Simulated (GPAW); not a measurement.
# Electron bands of MgSe

A single layer of MgSe with a hexagonal cell, flat, a = 4.313 Å in the plane. The bands below were calculated in GPAW with the PBE functional (a plane-wave cutoff of 450 eV). Dots are the computed points. Zero is the top of the valence band.

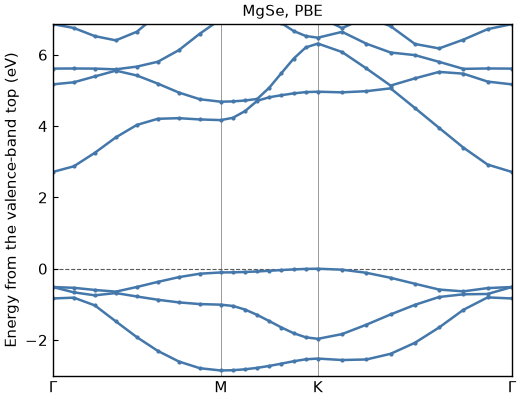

On the lines shown, the highest filled state is at K, the lowest empty one at Γ. The gap between them is 2.71 eV and indirect; the smallest vertical gap is 3.23 eV, at Γ. The uppermost set of filled bands, three in number, spans 2.9 eV on these lines. Gaps from PBE tend to fall short of measured ones, often by a third or more. The run leaves out spin–orbit coupling, which splits some of these bands by up to a few tenths of an eV.

Measured cost of this study's runs, whether or not they are used above (GPAW, PBE, MgSe, 2 atoms, cutoff 450 eV), all on 4 MPI ranks of Arm Neoverse V1, shared host:

| run | k-mesh | wall time |
| --- | --- | --- |
| SCF | 9×9×1 | 8.2 s |
| bands | – | 11 s |

Each time is that of one step. Some steps read the files of earlier runs, which need not all be listed here.
